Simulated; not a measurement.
CH7ClF2OSi2: several calculations on one system

Part 1: Relaxation

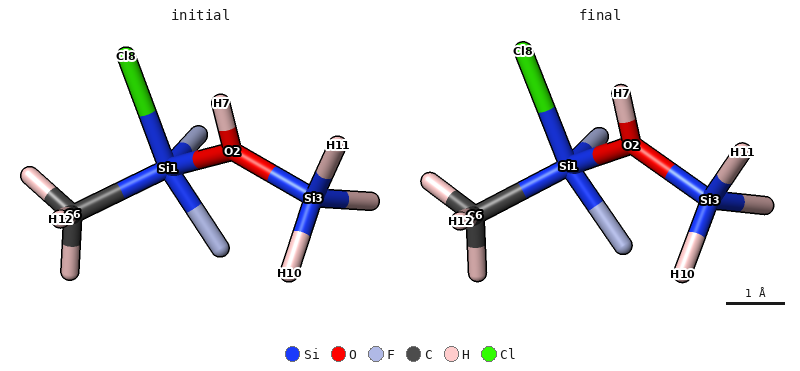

The structure of CH$_{7}$ClF$_{2}$OSi$_{2}$ (started from a transition state, displaced along its imaginary mode) before (left) and after (right) a relaxation, at one scale.

A stick model, seen at a tilt.

These are results of an electronic-structure code, RKS PBE0-D4/def2-TZVP, not measurements. (force threshold 0.005 eV/Å; at most 200 steps)

**Summarise the run.**

Over 11 geometry steps the energy falls by 15.7 kJ/mol. The largest force component goes from 2.3 to 0.0048 eV/Å. An H atom moves most after the best rigid fit: 0.18 Å. Largest moves by element: H 0.18 Å, F 0.15 Å, O 0.12 Å, Cl 0.11 Å, Si 0.09 Å, C 0.04 Å. Some distances before and after: F–Si 2.791 → 2.551 Å, Cl–Si 2.173 → 2.233 Å, H–O 0.918 → 0.974 Å, F–Si 1.598 → 1.591 Å. Bond angles that change, for instance: Si–O–Si 133.2° → 124.6°, Si–O–H 120.0° → 124.7°, Si–O–H 105.8° → 109.9°. The run took about 19 s of wall time on a shared GPU.

Part 2: Relaxation

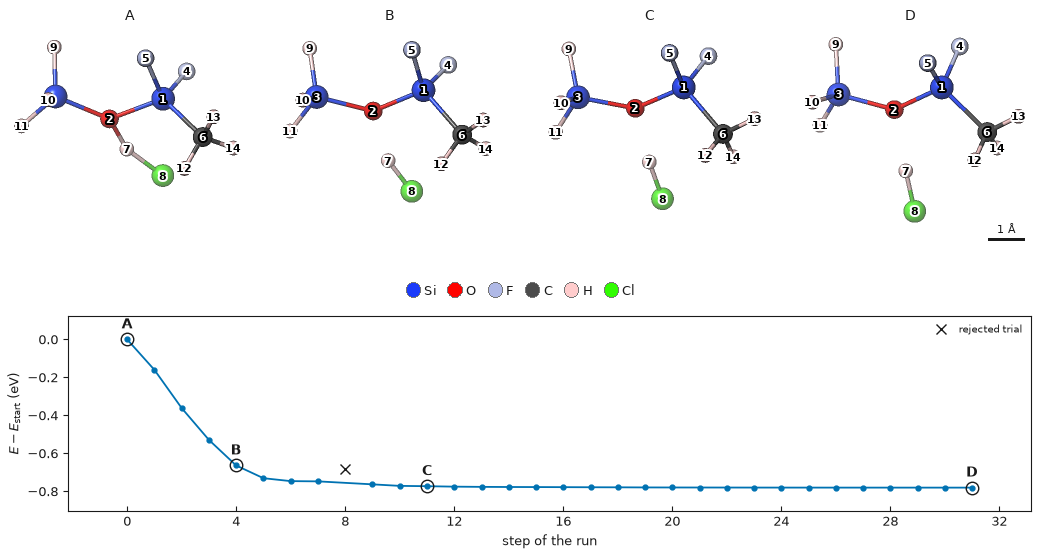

Frames of a relaxation of CH7ClF2OSi2 (started from a transition state, displaced along its imaginary mode), marked on the history of the run. A ball-and-stick model, seen from a free direction.

All numbers below come from RKS PBE0-D4/def2-TZVP.

Input file:
```yaml
crystal:
  periodic: [false, false, false]
  atoms:
    - {symbol: Si, position_ang: [-0.037350, 0.876805, 0.171370]}
    - {symbol: O, position_ang: [0.641417, -0.622500, -0.257316]}
    - {symbol: Si, position_ang: [0.766384, -1.326346, -1.801734]}
    - {symbol: F, position_ang: [1.127623, 1.926208, 0.412914]}
    - {symbol: F, position_ang: [-0.628555, 1.266304, -1.255432]}
    - {symbol: C, position_ang: [-1.437303, 0.940757, 1.371530]}
    - {symbol: H, position_ang: [1.074906, -0.822608, 0.890484]}
    - {symbol: Cl, position_ang: [1.301671, -0.562951, 2.271696]}
    - {symbol: H, position_ang: [1.500761, -0.388783, -2.678001]}
    - {symbol: H, position_ang: [-0.603278, -1.572911, -2.308249]}
    - {symbol: H, position_ang: [1.506134, -2.589074, -1.613077]}
    - {symbol: H, position_ang: [-1.834403, -0.054116, 1.567964]}
    - {symbol: H, position_ang: [-2.221822, 1.542264, 0.903608]}
    - {symbol: H, position_ang: [-1.156185, 1.386751, 2.324141]}
basis:
  gaussian: {orbitals: def2-TZVP}
hamiltonian: {xc: pbe0, dispersion: d4}
relax: {f_tol: 0.005, max_steps: 200}
```

Launched with:
```bash
dft run in.yaml --threads 4 --pin off --events-out ev --progress --plain --max-ram 41984MiB --backend cuda --devices 0, --max-vram 37GiB
```

Describe the path.

Answer. The energy falls by 0.780 eV in 30 accepted moves (31 points after the start). The largest force component goes from 1.2 to 0.0036 eV/Å. The line search rejected the trial step at point 8 of the run, counted from 0. The atom that moves furthest after the best rigid fit is Cl8 (1.34 Å). Largest moves by element: Cl 1.34 Å, F 1.06 Å, H 0.97 Å, Si 0.59 Å, O 0.44 Å, C 0.31 Å. Among the contacts that change: Si1–Cl8 2.877 → 4.139 Å, Si1–H7 2.155 → 2.991 Å, O2–H7 1.243 → 1.966 Å, H7–Cl8 1.424 → 1.291 Å. Bonds break: O2–H7 (1.24 → 1.97 Å). Bond angles that change, for instance: O2–Si1–F5 97.9° → 107.8°, Si1–O2–Si3 128.5° → 138.4°, O2–Si1–C6 119.8° → 111.8°. Among other motions, groups turn about Si1–C6 by about 40°, Si1–O2 by about 35°. The run took about 50 s of wall time on a shared GPU. From step 0 to 4: Cl8 moves most (0.57 Å), energy −0.664 eV. From step 4 to 11: H13 moves most (0.51 Å), energy −0.109 eV. From step 11 to 31: Cl8 moves most (0.69 Å), energy −0.007 eV.

```tsv
step	E − E(0), eV	largest force component, eV/Å	note
0	0.0000	1.1951	
1	-0.1602	1.2202	
2	-0.3614	1.7466	
3	-0.5291	1.8375	
4	-0.6637	1.9695	
5	-0.7307	0.2030	
6	-0.7460	0.3511	
7	-0.7473	0.2739	
8	-0.6795	1.5639	rejected
9	-0.7630	0.1113	
10	-0.7710	0.0330	
11	-0.7727	0.1912	
12	-0.7751	0.0448	
13	-0.7763	0.0284	
14	-0.7770	0.0270	
16	-0.7778	0.0449	
17	-0.7783	0.1041	
18	-0.7786	0.0938	
19	-0.7792	0.0620	
20	-0.7795	0.0554	
21	-0.7796	0.0509	
22	-0.7798	0.0400	
23	-0.7800	0.0217	
24	-0.7800	0.0160	
25	-0.7801	0.0183	
27	-0.7802	0.0182	
28	-0.7802	0.0137	
29	-0.7802	0.0063	
30	-0.7802	0.0078	
31	-0.7802	0.0036
```

Part 3: Reaction

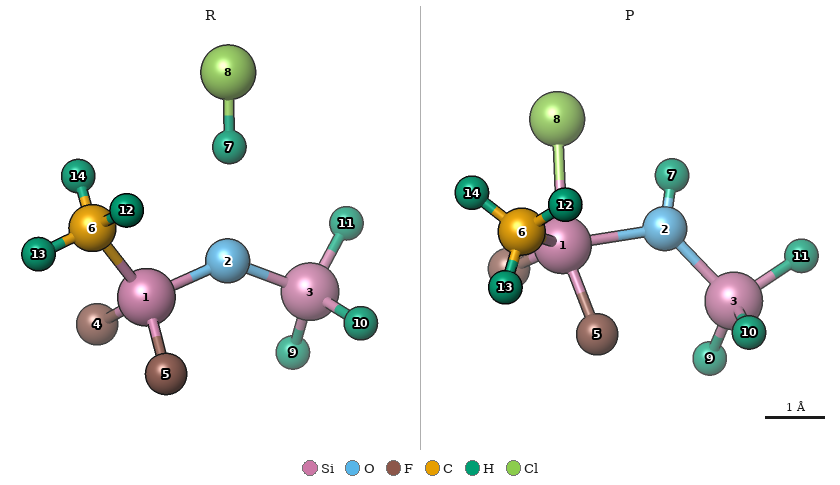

Reactant (R) and product (P) of one elementary step of CH7ClF2OSi2. The picture is a ball-and-stick view, seen at a tilt.

Stationary points at PBE0-D4/def2-TZVP, single-point energies with CCSD(T)/CBS, CCSD(T), BLYP-D4 (def2-TZVPP where no basis is named). The energies are electronic, without zero-point or thermal terms, and both ends are the minima reached downhill from the saddle, with any fragments still in contact. CCSD(T)/CBS stands for a frozen-core estimate: MP2 correlation extrapolated from def2-TZVPP and def2-QZVPP, CCSD(T) minus MP2 from the smaller set.

R:
```xyz
14

Si   -0.4285    1.0571   -0.2229
O     0.3620   -0.3464   -0.4511
Si    1.0104   -1.2171   -1.7109
F     0.5986    2.2448   -0.4340
F    -1.5027    1.2039   -1.3811
C    -1.2061    1.1381    1.4295
H     0.7388   -1.2764    1.2396
Cl    0.9461   -1.8586    2.3732
H     1.7028   -0.2977   -2.6448
H    -0.0769   -1.9379   -2.4131
H     1.9656   -2.1760   -1.1121
H    -1.9206    0.3228    1.5593
H    -1.7355    2.0852    1.5516
H    -0.4539    1.0580    2.2167
```

P:
```xyz
14

Si    0.1468    0.7788    0.5208
O     0.7812   -0.8030   -0.1635
Si    0.6930   -1.2575   -1.8272
F     1.1558    2.0030    0.3951
F    -0.4097    0.9075   -1.0506
C    -1.4927    0.9709    1.3514
H     1.3076   -1.2680    0.5111
Cl    1.1787   -0.0163    2.3342
H     1.3874   -0.2598   -2.6558
H    -0.7143   -1.4958   -2.1851
H     1.4474   -2.5345   -1.8054
H    -1.9394   -0.0159    1.5019
H    -2.1701    1.5664    0.7381
H    -1.3716    1.4241    2.3351
```

Q: Predict the saddle point between them and the barrier.

A: Counted by bonded pieces, R holds CH₆F₂OSi₂ + HCl and P holds CH₇ClF₂OSi₂. From R over the saddle to P, bonds form: Si1–Cl8 (4.14 → 2.52 → 2.23 Å), O2–H7 (1.97 → 1.06 → 0.97 Å). A bond breaks: H7–Cl8 (1.29 → 1.75 → 2.22 Å). The saddle has one imaginary mode, 198i cm⁻¹. With CCSD(T)/CBS the barrier is 25.9 kcal/mol from R and 2.8 kcal/mol from P, and P lies 23.1 kcal/mol above R. By Pauling bond orders of the changing bonds the saddle lies closer to P, the higher end, as Hammond's postulate suggests.

```tsv
level	barrier from R (kcal/mol)	barrier from P (kcal/mol)	P less R (kcal/mol)
CCSD(T)/CBS	25.9	2.8	23.1
CCSD(T)	27.8	2.6	25.2
BLYP-D4	25.4	0.3	25.1
```

Against CCSD(T)/CBS, BLYP-D4 comes closest on the barrier from R (−0.5 kcal/mol) and CCSD(T) misses most (+1.9 kcal/mol).

Saddle geometry:

```xyz
14

Si    0.0435    0.8538    0.3437
O     0.6738   -0.6828   -0.2481
Si    0.7544   -1.3287   -1.8298
F     1.1520    1.9781    0.4180
F    -0.5373    1.1610   -1.1447
C    -1.4683    0.9563    1.3827
H     1.1307   -0.9970    0.6529
Cl    1.2177   -0.2949    2.2554
H     1.4906   -0.3810   -2.6857
H    -0.6267   -1.5642   -2.2902
H     1.4947   -2.5941   -1.6408
H    -1.8724   -0.0456    1.5434
H    -2.2229    1.5664    0.8825
H    -1.2297    1.3725    2.3606
```

The saddle point in the same view, with dashed sticks for the bonds that form or break:

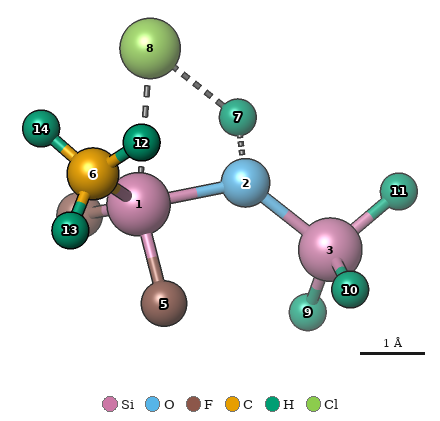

Hardware used for the timed runs behind this: one NVIDIA H100 GPU, with 4 threads of AMD EPYC 7R13. The hosts and some GPUs were shared with other jobs. The program was a development build.
